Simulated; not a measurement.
# Redistribution: CHBrF2 + C2HClF4 → CHF3 + C2HBrClF3

Species: CHBrF2 (bromodifluoromethane) `FC(F)Br`, singlet; C2HClF4 `FC(Cl)C(F)(F)F`, singlet; CHF3 (trifluoromethane) `FC(F)F`, singlet; C2HBrClF3 (1-bromo-2-chloro-1,1,2-trifluoroethane) `FC(Cl)C(F)(F)Br`, singlet. The partners trade Br for F; both sit on C, so the bond types are kept.

Shapes, held fixed at every level: PBE0-D4/def2-TZVP. Flexible molecules stand in one conformer, not always the lowest. Programs: an electronic-structure code. The zero-point and thermal change to 298 K, harmonic and unscaled (PBE0-D4/def2-TZVP), is +0.3 kJ/mol.

| level | kind | ΔH(298 K) (kJ/mol) | less CCSD(T)/def2-TZVPP |
| --- | --- | --- | --- |
| HF/def2-SVP | Hartree–Fock | +7.4 | +9.9 |
| SPW92/def2-TZVPP | LDA | -0.4 | +2.1 |
| r2SCAN-D4/def2-TZVPP | meta-GGA | +1.1 | +3.6 |
| wB97X-V/def2-TZVPP | range-separated hybrid | +0.4 | +2.9 |
| MP2/def2-TZVPP | perturbation theory | -6.8 | -4.3 |
| CCSD(T)/def2-SVP | coupled cluster or CI | -0.9 | +1.6 |
| CCSD/def2-SVP | coupled cluster or CI | +0.4 | +2.9 |
| CCSD(T)/def2-TZVPP | coupled cluster or CI | -2.5 | 0.0 |

The highest level, CCSD(T)/def2-TZVPP, gives ΔH(298 K) = -2.5 kJ/mol; the levels span -6.8 to +7.4. That is about zero within the method's error. They disagree on the sign: 4 of 8 are positive. The column of differences is taken from that level and isn't an error. No measured value is set beside it here. Relativity is left out for Br. Outer-core shells of Br are correlated in most correlated rows, in sets that cover them unevenly.

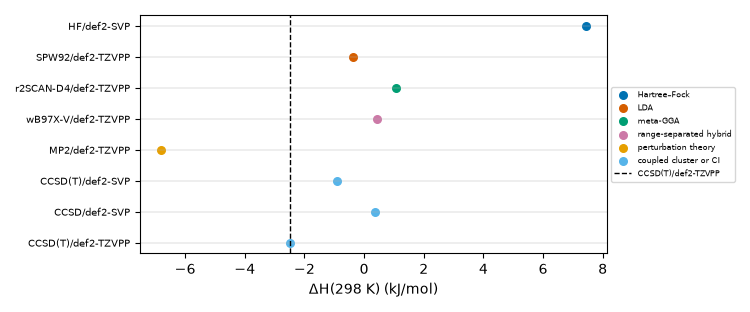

The values of the table, level by level.

Run times: 24 timed runs behind this (inputs of 5 to 8 atoms) needed 0.35 s to 4 min of wall time each (median 4.5 s), on 2 to 4 threads of various AMD EPYC, Arm Neoverse and Intel Xeon processors, plus one NVIDIA H100 GPU for 3 of the runs. The hosts and some GPUs were shared, so the times are rough. The program was a development build.
